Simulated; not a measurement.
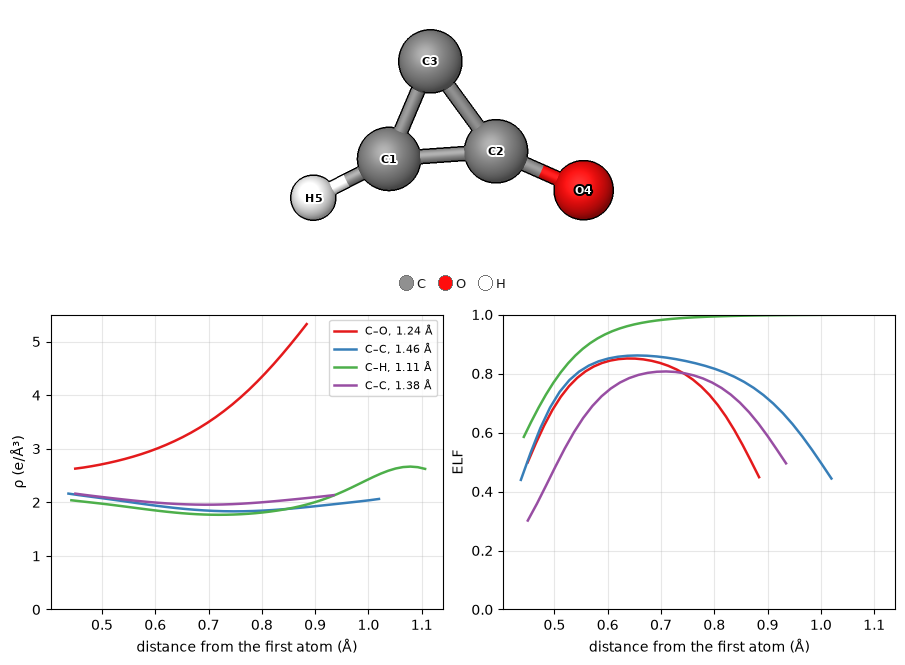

Figure 1: C₃HO (SMILES O=c1[c-]c1) (charge −1). Total electron density and ELF along straight lines between neighbouring atoms. The curves leave out the atomic cores. The structure is drawn too.

Geometry: r2SCAN-D4/def2-SVPD.

Method: isolated molecule in a Gaussian basis; Kohn-Sham density functional theory, functional PBE0.

```xyz
5

C    -0.0811   -0.9752   -0.2058
C     0.5536    0.2216    0.0803
C    -0.8317    0.1924   -0.3693
O     1.5494    0.8654    0.4457
H    -0.1802   -2.0719   -0.3120
```

> What kind of bonding do the profiles show?

C–O (1.24 Å): ρ at the midpoint is about 3.1 e/Å³; the ELF peaks at about 0.85 between the atoms: a short, strongly polar bond.
C–C (1.46 Å): ρ is about 1.8 e/Å³ halfway; the ELF peaks at about 0.85 between the atoms: localised, covalent bonding.
C–H (1.11 Å): ρ is about 1.9 e/Å³ halfway; the ELF climbs to about 1 towards the hydrogen, as it does in any bond to H: an ordinary covalent bond to hydrogen.
C–C (1.38 Å): the density is about 2 e/Å³ at the midpoint; the ELF peaks at about 0.80 between the atoms: a covalent bond.

The run behind this (5 atoms in its input) took 8.1 s of wall time on one thread of Intel Xeon at 2.5 GHz (Skylake/Cascade Lake). The command was `dft run input.yaml --threads 1 --pin off --max-ram 2610MiB --events-out events.jsonl --progress --plain --runs-dir runs`. The host was shared, so the time is rough. The program was a development build.
